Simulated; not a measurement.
# Run report: ThAs2, geometry relaxation (part 1 of 3)

System: ThAs2 (P4/nmm, 6 atoms in the cell).
Method: DFT PBE, scalar-relativistic, plane waves, PAW, no spin polarisation.

Figures and captions count atoms from 1; the log counts them from 0 in places.

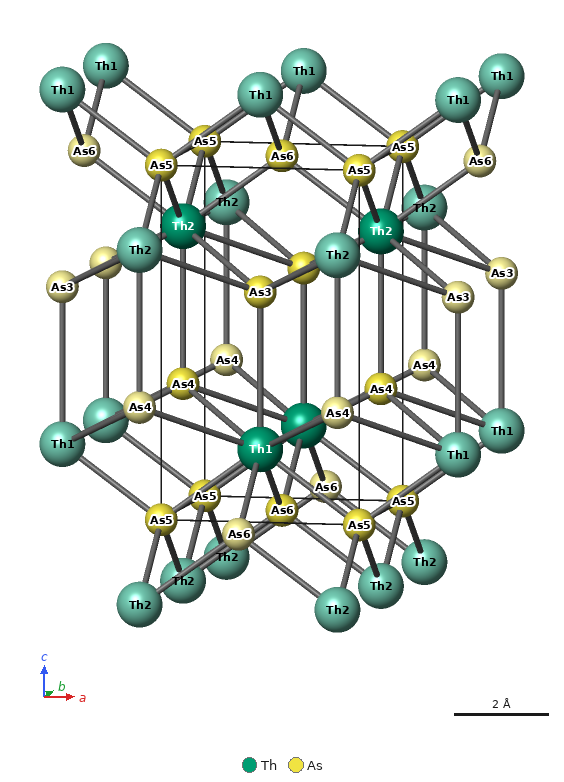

**Figure 1.** The input geometry (ball-and-stick view of the cell of the calculation, seen slightly off an axis; neighbours outside the cell are drawn fainter; atoms are numbered from 1 in the order of the input).

## The input
```yaml
crystal:
  lattice:
    - [4.3303675622, 0.0, 0.0]
    - [0.0, 4.3303675622, 0.0]
    - [0.0, 0.0, 7.6345117655]
  atoms:
    - { symbol: Th, position: [0.5, 0.0, 0.2058] }
    - { symbol: Th, position: [0.0, 0.5, 0.7942] }
    - { symbol: As, position: [0.5, 0.0, 0.6497] }
    - { symbol: As, position: [0.0, 0.5, 0.3503] }
    - { symbol: As, position: [0.0, 0.0, 0.0] }
    - { symbol: As, position: [0.5, 0.5, 0.0] }
basis:
  ecutwfc: 420
  ecutrho_ratio: 4
kpoints:
  mp_grid: { grid: [6, 6, 4] }
hamiltonian:
  xc: pbe
scf:
  occupations: { method: gaussian, width: 0.05 }
output:
  forces: true
  stress: true
  eigenvalues: true
relax:
  f_tol: 0.015
  max_steps: 40
  cell: { stress_tol: 0.15, fix: [volume] }
```

Launch command:
```bash
dft run input.yaml --threads 8 --pin off --max-ram 12288MiB --backend cpu --events-out ev --progress --plain --runs-dir out
```

## Log
```
Engine: dft, aarch64-unknown-linux-gnu
Pseudopotentials: kind: paw
Pseudopotential: Th, paw, valence charge 12, recommended cutoff 420 eV (normal), Th.paw
Pseudopotential: As, paw, valence charge 15, recommended cutoff 420 eV (normal), As.paw
Functional definition: PBE
  parameter kappa = 0.804
  parameter beta = 0.06672455060314922
  exchange = pbe_x(kappa = kappa, mu = beta*pi^2/3)
  correlation = pbe_c(beta = beta)
Crystal: 6 atoms, lattice volume = 143.163 Å³
Basis set: ecut = 420 eV, 2817 PW (Γ), exchange–correlation on 60×60×108 points (8 copies of the dense FFT grid, shifted against one another)
Bands: 51, of which v1, the nominal top of the filled ones, is band 42 counted from 1 (41 counted from 0)
Symmetry: 16 space group operations
Space group: P4/nmm (ITA 129), of the structure as read, at distance tolerance 5.2e-5 Å
k-points: 30 of 144
Non-local potential: Th, projectors of the file, l = 0: 3, l = 1: 2, l = 2: 2, l = 3: 3
Non-local potential: As, projectors of the file, l = 0: 2, l = 1: 2, l = 2: 3, l = 3: 1
PAW form: soft (Blöchl's): semilocal exchange-correlation on the pseudo side does not see the compensation charge
PAW one-centre angular grid: Th, 590 points (default); XC on 64 Gauss nodes
PAW one-centre angular grid: As, 590 points (default); XC on 64 Gauss nodes
Initial density: superposition of atomic densities (neutral atoms: chi_scale 0, normalization atom), corrected by the library's trained network
Initial wavefunctions: pseudopotential atomic-orbital guess
Functional: x = pbe(κ = 0.804, μ = 0.2195149727645171), c = pbe(β = 0.06672455060314922)
SCF iter   1: F=—  HF=-45893.357580 eV  |F-HF|=—  |Δ(HF+E_count)|=         —  Δρ=7.07e-3  dr2=2.68e-2  ethr=1.77e-3  ⟨swp⟩=6.2  Hψ=5658  notcnv=0  defer=12
preconditioner: auto → Kerker (q_TF=auto, 2.496 Å⁻¹)  [metal: Δε(μ)=0.054 eV  Ē_g=10.356 eV  σ=0.050 eV  W_gap=0.50  n_scr=38 (ndim 8)  ℏωp=19.6 eV  f_vac=0.000  D(μ)=7.33/eV (n_scr^D=66)]
SCF iter   2: F=—  HF=-45893.371910 eV  |F-HF|=—  |Δ(HF+E_count)|=   1.43e-2  Δρ=4.11e-3  dr2=1.04e-2  ethr=3.19e-5  ⟨swp⟩=2.3  Hψ=3058  notcnv=0  defer=52
SCF iter   3: F=—  HF=-45893.379720 eV  |F-HF|=—  |Δ(HF+E_count)|=   7.81e-3  Δρ=4.25e-4  dr2=4.46e-4  ethr=1.24e-5  ⟨swp⟩=2.0  Hψ=2825  notcnv=0  defer=52
SCF iter   4: F=—  HF=-45893.379258 eV  |F-HF|=—  |Δ(HF+E_count)|=   4.63e-4  Δρ=2.61e-4  dr2=1.82e-4  ethr=5.31e-7  ⟨swp⟩=2.0  Hψ=2641  notcnv=0  defer=52
SCF iter   5: F=—  HF=-45893.379265 eV  |F-HF|=—  |Δ(HF+E_count)|=   6.82e-6  Δρ=9.28e-5  dr2=4.40e-5  ethr=2.16e-7  ⟨swp⟩=2.0  Hψ=2643  notcnv=0  defer=52
SCF iter   6: F=—  HF=-45893.379317 eV  |F-HF|=—  |Δ(HF+E_count)|=   5.20e-5  Δρ=4.29e-5  dr2=5.57e-6  ethr=5.23e-8  ⟨swp⟩=2.0  Hψ=2641  notcnv=0  defer=52
SCF iter   7: F=—  HF=-45893.379316 eV  |F-HF|=—  |Δ(HF+E_count)|=   3.46e-7  Δρ=1.50e-5  dr2=1.79e-6  ethr=6.63e-9  ⟨swp⟩=2.0  Hψ=2641  notcnv=0  defer=52
SCF iter   8: F=—  HF=-45893.379316 eV  |F-HF|=—  |Δ(HF+E_count)|=   2.75e-7  Δρ=7.72e-6  dr2=1.03e-7  ethr=2.14e-9  ⟨swp⟩=2.0  Hψ=2641  notcnv=0  defer=52
SCF iter   9: F=-45893.379316 eV  HF=-45893.379316 eV  |F-HF|=7.16e-9  |Δ(HF+E_count)|=   5.54e-9  Δρ=2.63e-6  dr2=1.20e-8  ethr=1.19e-10  ⟨swp⟩=11.4  Hψ=6608  notcnv=0
SCF 1 converged in 9 iterations: F = -45893.379316 eV  dr2 = 1.20e-8
  greatest PAW one-centre occupation: 0.999 electrons in one spin orbital (limit 2), on the As atom at site 5 (counted from 0), in its partial waves of l = 2
relax step   1: F+E_penalty+E_count = -45893.37931600 eV  Δ(F+E_penalty+E_count) = +0.000e0 eV  max|allowed force component| = 6.513e0 eV/Å  Δτ_max = 0.0000 Å  P = +14.113 GPa  Ω = 143.163 Å³  fix = [volume]  reactions: volume +14.113 GPa  (9 SCF iters, dr2 threshold 1.00e-7 eV, accepted)
Basis set: ecut = 420 eV, 2801 PW (Γ), exchange–correlation on 60×60×108 points (8 copies of the dense FFT grid, shifted against one another)
Initial density: handed on by an earlier stage of this run
Initial wavefunctions: those handed on with the density
SCF iter   1: F=—  HF=-45896.142997 eV  |F-HF|=—  |Δ(HF+E_count)|=         —  Δρ=2.20e-2  dr2=4.62e0  ethr=3.10e-3  ⟨swp⟩=11.5  Hψ=6298  notcnv=0  defer=10
preconditioner: auto → Kerker (q_TF=auto, 2.496 Å⁻¹)  [metal: Δε(μ)=0.001 eV  Ē_g=10.323 eV  σ=0.050 eV  W_gap=0.01  n_scr=38 (ndim 8)  ℏωp=19.6 eV  f_vac=0.000  D(μ)=2.55/eV (n_scr^D=16)]
SCF iter   2: F=—  HF=-45895.737719 eV  |F-HF|=—  |Δ(HF+E_count)|=   4.05e-1  Δρ=1.09e-2  dr2=1.37e0  ethr=3.10e-3  ⟨swp⟩=2.1  Hψ=1949  notcnv=0  defer=76
SCF iter   3: F=—  HF=-45895.581867 eV  |F-HF|=—  |Δ(HF+E_count)|=   1.56e-1  Δρ=3.15e-3  dr2=7.49e-2  ethr=1.63e-3  ⟨swp⟩=3.2  Hψ=2139  notcnv=0  defer=85
SCF iter   4: F=—  HF=-45895.563474 eV  |F-HF|=—  |Δ(HF+E_count)|=   1.84e-2  Δρ=2.11e-3  dr2=1.49e-2  ethr=8.92e-5  ⟨swp⟩=3.0  Hψ=3186  notcnv=0  defer=84
SCF iter   5: F=—  HF=-45895.560269 eV  |F-HF|=—  |Δ(HF+E_count)|=   3.21e-3  Δρ=5.85e-4  dr2=2.03e-3  ethr=1.78e-5  ⟨swp⟩=2.0  Hψ=1891  notcnv=0  defer=84
SCF iter   6: F=—  HF=-45895.560138 eV  |F-HF|=—  |Δ(HF+E_count)|=   1.31e-4  Δρ=2.34e-4  dr2=1.54e-4  ethr=2.42e-6  ⟨swp⟩=2.6  Hψ=2077  notcnv=0  defer=84
SCF iter   7: F=—  HF=-45895.560205 eV  |F-HF|=—  |Δ(HF+E_count)|=   6.70e-5  Δρ=9.45e-5  dr2=1.87e-5  ethr=1.83e-7  ⟨swp⟩=2.0  Hψ=2678  notcnv=0  defer=84
SCF iter   8: F=—  HF=-45895.560196 eV  |F-HF|=—  |Δ(HF+E_count)|=   8.88e-6  Δρ=4.62e-5  dr2=3.57e-6  ethr=2.22e-8  ⟨swp⟩=2.0  Hψ=2648  notcnv=0  defer=84
SCF iter   9: F=-45895.560198 eV  HF=-45895.560198 eV  |F-HF|=1.38e-7  |Δ(HF+E_count)|=   1.92e-6  Δρ=1.21e-5  dr2=2.44e-7  ethr=7.14e-10  ⟨swp⟩=12.5  Hψ=8643  notcnv=0
SCF 2 converged in 9 iterations: F = -45895.560198 eV  dr2 = 2.44e-7
relax step   2: F+E_penalty+E_count = -45895.56019800 eV  Δ(F+E_penalty+E_count) = -2.181e0 eV  max|allowed force component| = 4.521e0 eV/Å  Δτ_max = 0.1949 Å  P = +7.242 GPa  Ω = 143.163 Å³  fix = [volume]  reactions: volume +7.242 GPa  (9 SCF iters, dr2 threshold 6.00e-7 eV, accepted)
Basis set: ecut = 420 eV, 2787 PW (Γ), exchange–correlation on 60×60×108 points (8 copies of the dense FFT grid, shifted against one another)
SCF iter   1: F=—  HF=-45897.710312 eV  |F-HF|=—  |Δ(HF+E_count)|=         —  Δρ=2.03e-2  dr2=3.99e0  ethr=3.10e-3  ⟨swp⟩=12.5  Hψ=7008  notcnv=0  defer=6
preconditioner: auto → Kerker (q_TF=auto, 2.496 Å⁻¹)  [metal: Δε(μ)=0.054 eV  Ē_g=10.279 eV  σ=0.050 eV  W_gap=0.44  n_scr=38 (ndim 8)  ℏωp=19.6 eV  f_vac=0.000  D(μ)=3.04/eV (n_scr^D=16)]
SCF iter   2: F=—  HF=-45897.363293 eV  |F-HF|=—  |Δ(HF+E_count)|=   3.47e-1  Δρ=1.13e-2  dr2=1.56e0  ethr=3.10e-3  ⟨swp⟩=2.2  Hψ=1906  notcnv=0  defer=68
preconditioner: auto → Resta (q_TF=auto, 2.496 Å⁻¹)  ε∞=4.7  [insulator: Δε(μ)=0.078 eV  Ē_g=10.252 eV  σ=0.050 eV  W_gap=0.65  n_scr=38 (ndim 8)  ℏωp=19.6 eV  f_vac=0.000  D(μ)=3.14/eV (n_scr^D=16)  ε∞_Penn≈4.7]
SCF iter   3: F=—  HF=-45897.161337 eV  |F-HF|=—  |Δ(HF+E_count)|=   2.02e-1  Δρ=3.69e-3  dr2=1.51e-2  ethr=1.86e-3  ⟨swp⟩=3.7  Hψ=2591  notcnv=0  defer=122
SCF iter   4: F=—  HF=-45897.142677 eV  |F-HF|=—  |Δ(HF+E_count)|=   1.87e-2  Δρ=1.89e-3  dr2=5.44e-3  ethr=1.80e-5  ⟨swp⟩=2.5  Hψ=3125  notcnv=0  defer=110
SCF iter   5: F=—  HF=-45897.141839 eV  |F-HF|=—  |Δ(HF+E_count)|=   8.39e-4  Δρ=4.03e-4  dr2=1.63e-3  ethr=6.48e-6  ⟨swp⟩=2.0  Hψ=1838  notcnv=0  defer=110
SCF iter   6: F=—  HF=-45897.141642 eV  |F-HF|=—  |Δ(HF+E_count)|=   1.97e-4  Δρ=1.01e-4  dr2=2.43e-5  ethr=1.94e-6  ⟨swp⟩=2.0  Hψ=1700  notcnv=0  defer=110
SCF iter   7: F=—  HF=-45897.141717 eV  |F-HF|=—  |Δ(HF+E_count)|=   7.50e-5  Δρ=4.50e-5  dr2=9.38e-6  ethr=2.90e-8  ⟨swp⟩=2.0  Hψ=2582  notcnv=0  defer=110
SCF iter   8: F=—  HF=-45897.141715 eV  |F-HF|=—  |Δ(HF+E_count)|=   2.05e-6  Δρ=1.55e-5  dr2=6.03e-7  ethr=1.12e-8  ⟨swp⟩=2.0  Hψ=2609  notcnv=0  defer=110
SCF iter   9: F=-45897.141715 eV  HF=-45897.141715 eV  |F-HF|=5.76e-8  |Δ(HF+E_count)|=   1.96e-7  Δρ=5.44e-6  dr2=1.07e-7  ethr=7.14e-10  ⟨swp⟩=13.1  Hψ=6956  notcnv=0
SCF 3 converged in 9 iterations: F = -45897.141715 eV  dr2 = 1.07e-7
relax step   3: F+E_penalty+E_count = -45897.14171485 eV  Δ(F+E_penalty+E_count) = -1.582e0 eV  max|allowed force component| = 2.566e0 eV/Å  Δτ_max = 0.1949 Å  P = +2.754 GPa  Ω = 143.163 Å³  fix = [volume]  reactions: volume +2.754 GPa  (9 SCF iters, dr2 threshold 6.00e-7 eV, accepted)
Basis set: ecut = 420 eV, 2751 PW (Γ), exchange–correlation on 60×60×108 points (8 copies of the dense FFT grid, shifted against one another)
SCF iter   1: F=—  HF=-45898.457662 eV  |F-HF|=—  |Δ(HF+E_count)|=         —  Δρ=1.77e-2  dr2=3.11e0  ethr=3.10e-3  ⟨swp⟩=13.4  Hψ=7481  notcnv=0  defer=1
preconditioner: auto → Kerker (q_TF=auto, 2.496 Å⁻¹)  [metal: Δε(μ)=0.016 eV  Ē_g=10.247 eV  σ=0.050 eV  W_gap=0.18  n_scr=38 (ndim 8)  ℏωp=19.6 eV  f_vac=0.000  D(μ)=5.80/eV (n_scr^D=46)]
SCF iter   2: F=—  HF=-45898.209207 eV  |F-HF|=—  |Δ(HF+E_count)|=   2.48e-1  Δρ=1.03e-2  dr2=1.35e0  ethr=3.10e-3  ⟨swp⟩=1.7  Hψ=1818  notcnv=0  defer=11
SCF iter   3: F=—  HF=-45898.057221 eV  |F-HF|=—  |Δ(HF+E_count)|=   1.52e-1  Δρ=3.54e-3  dr2=8.84e-2  ethr=1.61e-3  ⟨swp⟩=2.8  Hψ=2838  notcnv=0  defer=45
SCF iter   4: F=—  HF=-45898.018019 eV  |F-HF|=—  |Δ(HF+E_count)|=   3.92e-2  Δρ=2.73e-3  dr2=1.41e-2  ethr=1.05e-4  ⟨swp⟩=3.1  Hψ=3222  notcnv=0  defer=105
SCF iter   5: F=—  HF=-45898.016203 eV  |F-HF|=—  |Δ(HF+E_count)|=   1.82e-3  Δρ=7.44e-4  dr2=4.77e-3  ethr=1.68e-5  ⟨swp⟩=2.0  Hψ=2576  notcnv=0  defer=105
SCF iter   6: F=—  HF=-45898.015198 eV  |F-HF|=—  |Δ(HF+E_count)|=   1.01e-3  Δρ=3.41e-4  dr2=2.36e-4  ethr=5.68e-6  ⟨swp⟩=2.0  Hψ=2620  notcnv=0  defer=105
SCF iter   7: F=—  HF=-45898.015248 eV  |F-HF|=—  |Δ(HF+E_count)|=   5.03e-5  Δρ=1.48e-4  dr2=6.81e-5  ethr=2.82e-7  ⟨swp⟩=2.0  Hψ=2367  notcnv=0  defer=107
SCF iter   8: F=—  HF=-45898.015217 eV  |F-HF|=—  |Δ(HF+E_count)|=   3.13e-5  Δρ=5.34e-5  dr2=3.82e-6  ethr=8.11e-8  ⟨swp⟩=2.0  Hψ=2620  notcnv=0  defer=107
SCF iter   9: F=-45898.015217 eV  HF=-45898.015218 eV  |F-HF|=1.17e-7  |Δ(HF+E_count)|=   9.15e-7  Δρ=1.35e-5  dr2=4.65e-7  ethr=7.14e-10  ⟨swp⟩=15.0  Hψ=8966  notcnv=0
SCF 4 converged in 9 iterations: F = -45898.015217 eV  dr2 = 4.65e-7
relax step   4: F+E_penalty+E_count = -45898.01521743 eV  Δ(F+E_penalty+E_count) = -8.735e-1 eV  max|allowed force component| = 2.649e-1 eV/Å  Δτ_max = 0.1948 Å  P = +0.973 GPa  Ω = 143.163 Å³  energy of the carried Pulay correction = +8.291e-18 eV  fix = [volume]  reactions: volume +0.973 GPa  (9 SCF iters, dr2 threshold 6.00e-7 eV, accepted)
Basis set: ecut = 420 eV, 2771 PW (Γ), exchange–correlation on 60×60×108 points (8 copies of the dense FFT grid, shifted against one another)
iter 1 solved again at ethr=1.05e-4 eV; its pass at ethr=3.10e-3 eV (dr2=8.83e-2 eV) is discarded
SCF iter   1: F=—  HF=-45898.102775 eV  |F-HF|=—  |Δ(HF+E_count)|=         —  Δρ=3.34e-3  dr2=8.91e-2  ethr=1.05e-4  ⟨swp⟩=2.5  Hψ=9379  notcnv=0
preconditioner: auto → Kerker (q_TF=auto, 2.496 Å⁻¹)  [metal: Δε(μ)=0.033 eV  Ē_g=10.272 eV  σ=0.050 eV  W_gap=0.36  n_scr=38 (ndim 8)  ℏωp=19.6 eV  f_vac=0.000  D(μ)=4.96/eV (n_scr^D=38)]
SCF iter   2: F=—  HF=-45898.094343 eV  |F-HF|=—  |Δ(HF+E_count)|=   8.43e-3  Δρ=2.05e-3  dr2=3.68e-2  ethr=1.05e-4  ⟨swp⟩=1.1  Hψ=1532  notcnv=0
SCF iter   3: F=—  HF=-45898.089001 eV  |F-HF|=—  |Δ(HF+E_count)|=   5.34e-3  Δρ=5.59e-4  dr2=1.31e-3  ethr=4.38e-5  ⟨swp⟩=2.5  Hψ=2060  notcnv=0
SCF iter   4: F=—  HF=-45898.088643 eV  |F-HF|=—  |Δ(HF+E_count)|=   3.58e-4  Δρ=4.03e-4  dr2=2.98e-4  ethr=1.56e-6  ⟨swp⟩=2.0  Hψ=2723  notcnv=0
SCF iter   5: F=—  HF=-45898.088625 eV  |F-HF|=—  |Δ(HF+E_count)|=   1.76e-5  Δρ=9.27e-5  dr2=6.50e-5  ethr=3.54e-7  ⟨swp⟩=2.2  Hψ=2089  notcnv=0
SCF iter   6: F=—  HF=-45898.088618 eV  |F-HF|=—  |Δ(HF+E_count)|=   7.42e-6  Δρ=4.39e-5  dr2=8.06e-6  ethr=7.74e-8  ⟨swp⟩=2.0  Hψ=2423  notcnv=0
SCF iter   7: F=—  HF=-45898.088617 eV  |F-HF|=—  |Δ(HF+E_count)|=   1.17e-6  Δρ=2.27e-5  dr2=1.52e-6  ethr=9.60e-9  ⟨swp⟩=2.0  Hψ=2731  notcnv=0
SCF iter   8: F=-45898.088616 eV  HF=-45898.088616 eV  |F-HF|=1.86e-8  |Δ(HF+E_count)|=   4.45e-7  Δρ=8.45e-6  dr2=1.47e-7  ethr=7.14e-10  ⟨swp⟩=9.8  Hψ=7603  notcnv=0
SCF 5 converged in 8 iterations: F = -45898.088616 eV  dr2 = 1.47e-7
relax step   5: F+E_penalty+E_count = -45898.08861613 eV  Δ(F+E_penalty+E_count) = -7.340e-2 eV  max|allowed force component| = 1.805e-1 eV/Å  Δτ_max = 0.0233 Å  P = +1.131 GPa  Ω = 143.163 Å³  energy of the carried Pulay correction = +1.658e-17 eV  fix = [volume]  reactions: volume +1.131 GPa  (8 SCF iters, dr2 threshold 6.00e-7 eV, accepted)
Basis set: ecut = 420 eV, 2779 PW (Γ), exchange–correlation on 60×60×108 points (8 copies of the dense FFT grid, shifted against one another)
iter 1 solved again at ethr=3.29e-5 eV; its pass at ethr=3.10e-3 eV (dr2=2.76e-2 eV) is discarded
```

Time and hardware: the PBE fixed-volume relaxation behind this (6 atoms in its input) took 26 s on 8 threads of Arm Neoverse V2, with a peak memory of 0.76 GiB. The host was shared, so the time is rough. The program was a development build.
